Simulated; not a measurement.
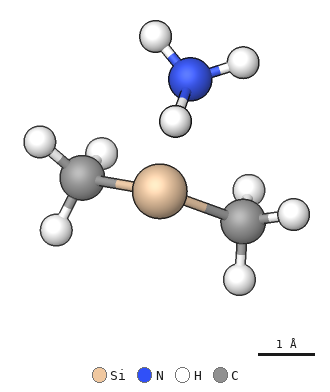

C2H9NSi, before the constrained relaxation. Style: ball-and-stick. Shown at a tilt.

The reaction that was planned forms N2–H3 and breaks Si1–N2, Si1–H3 (atoms numbered from 1 in input order).

Computed with RKS PBE0-D4/def2-SVP.

The input:
```yaml
crystal:
  periodic: [false, false, false]
  atoms:
    - {symbol: Si, position_ang: [0.156800, -0.632400, -0.585700]}
    - {symbol: N, position_ang: [1.664300, 0.634100, 0.218800]}
    - {symbol: H, position_ang: [1.990600, -0.278700, -0.706900]}
    - {symbol: C, position_ang: [-0.585800, -1.282300, 1.044800]}
    - {symbol: C, position_ang: [-1.036700, 0.727800, -1.188400]}
    - {symbol: H, position_ang: [1.776400, 1.588600, -0.088300]}
    - {symbol: H, position_ang: [2.099400, 0.491500, 1.118700]}
    - {symbol: H, position_ang: [-1.024400, -0.486600, 1.648900]}
    - {symbol: H, position_ang: [-1.364800, -2.015900, 0.850900]}
    - {symbol: H, position_ang: [0.173700, -1.772700, 1.649400]}
    - {symbol: H, position_ang: [-1.375200, 1.370500, -0.375100]}
    - {symbol: H, position_ang: [-0.557100, 1.360800, -1.930700]}
    - {symbol: H, position_ang: [-1.917300, 0.295300, -1.656500]}
basis:
  gaussian: {orbitals: def2-SVP}
hamiltonian: {xc: pbe0, dispersion: d4}
relax: {f_tol: 0.08, max_steps: 120, escape_saddle: false, constraints: [{distance: [1, 2]}, {distance: [0, 1]}, {distance: [0, 2]}]}
```

**What does the optimiser find from here?**

The optimiser took 5 steps. The atom that moves furthest after the best rigid fit is H9 (0.14 Å). Largest moves by element: H 0.14 Å, N 0.05 Å, Si 0.04 Å, C 0.03 Å. Among the contacts that change: C4–H10 1.088 → 1.102 Å, N2–H6 1.009 → 1.019 Å. Among the angles between lasting bonds that change: H3–N2–H6 114.0° → 111.1°.

Final geometry:

```xyz
13

Si    0.1877   -0.6394   -0.6025
N     1.6361    0.6662    0.2466
H     2.0155   -0.2419   -0.6634
C    -0.5758   -1.2681    1.0253
C    -1.0313    0.7046   -1.1823
H     1.7949    1.6139   -0.0918
H     2.0872    0.4865    1.1421
H    -0.9240   -0.4364    1.6621
H    -1.4437   -1.9120    0.7992
H     0.1358   -1.8839    1.5987
H    -1.3366    1.3661   -0.3531
H    -0.6066    1.3188   -1.9924
H    -1.9392    0.2256   -1.5886
```

After the run, drawn alike:

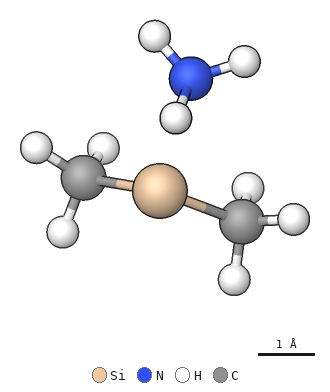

Timing: the PBE0-D4/def2-SVP run behind this (13 atoms in its input) took 6.5 s on 4 threads (processor not recorded). The program was a development build.
